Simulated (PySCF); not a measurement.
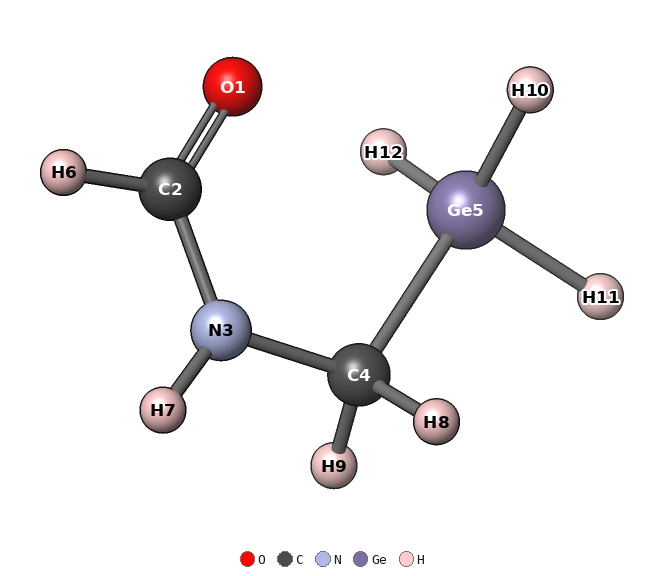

Computed geometry: GFN2-xTB optimisation. No frequency run is at hand to confirm it as a minimum. Level of theory: B3LYP/pcJ-1 (pcSseg-1 on Ge) indirect spin-spin coupling, non-relativistic, gas phase (PySCF 2.14.0). Isotopes: 13C, 1H, 15N, 17O.

Give the spin–spin coupling constants of these pairs, with the number of bonds between them: C2/N3, N3/C4, N3/H7, O1/N3, N3/H6, N3/H11.

| pair | bonds apart | J (Hz) |
| --- | --- | --- |
| C2, N3 | 1 | −18.0 |
| N3, C4 | 1 | −11.3 |
| N3, H7 | 1 | −96.6 |
| O1, N3 | 2 | −1.2 |
| N3, H6 | 2 | −17.0 |
| N3, H11 | 3 | −1.7 |

The geometry is semi-empirical. Around Ge such bond lengths and angles can be off by a tenth of an ångström or more and by several degrees, and values that hang on the shape move with them.

The PySCF run behind this (12 atoms in its input) took 65 s (wall time) on one thread of Arm Neoverse N1, with a peak memory of 0.95 GiB. The host was shared with other jobs.
